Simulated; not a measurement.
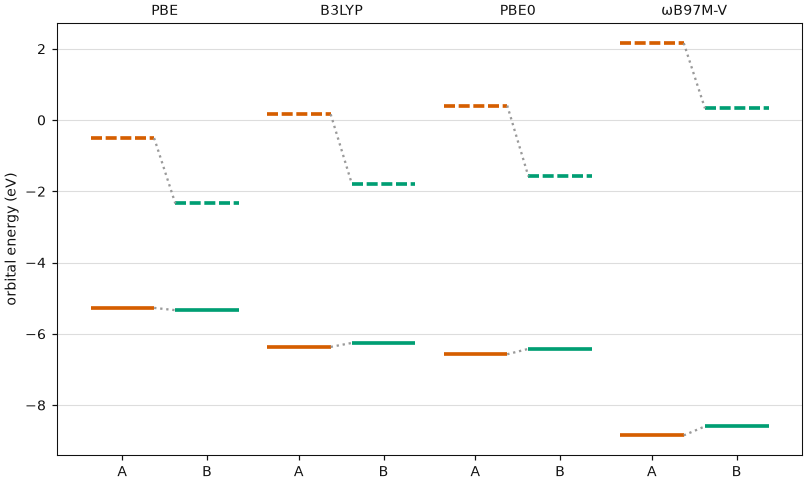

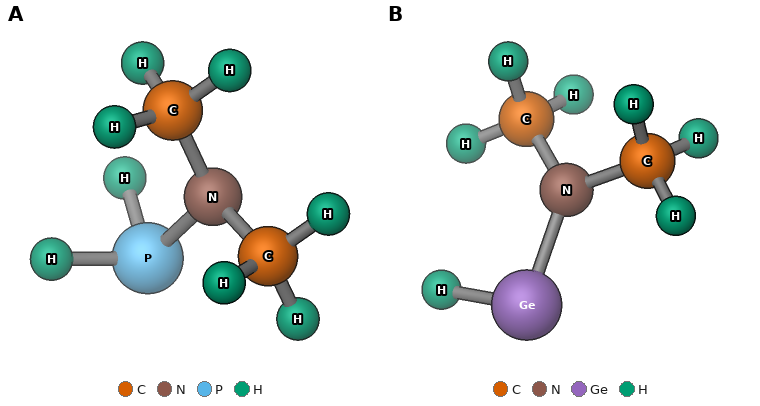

One change: A, C₂H₈NP (SMILES CN(C)P), becomes B, C₂H₇GeN (SMILES C[N](C)[GeH]). PH₂ on N is replaced by GeH. HOMO (solid) and LUMO (dashed) computed in def2-TZVPP at PBE0-D4/def2-TZVP geometries, both minima by their frequencies, gas phase. Empty levels above zero depend strongly on the basis.

What does the change do to HOMO and LUMO?

Answer. PBE: the HOMO falls by 0.06 eV, the LUMO falls by 1.84 eV, and the separation goes from 4.77 to 2.99 eV. B3LYP: the HOMO rises by 0.11 eV, the LUMO falls by 1.96 eV, and the separation goes from 6.53 to 4.46 eV. PBE0: the HOMO rises by 0.15 eV, the LUMO falls by 1.99 eV, and the separation goes from 6.98 to 4.84 eV. ωB97M-V: the HOMO rises by 0.25 eV, the LUMO falls by 1.83 eV, and the separation goes from 11.01 to 8.93 eV.

Do the functionals agree on the effect?

Answer. Not on every direction; the HOMO shift lies between −0.06 and 0.25 eV and the LUMO shift between −1.99 and −1.83 eV, while the separations themselves differ by up to 6.2 eV between functionals.
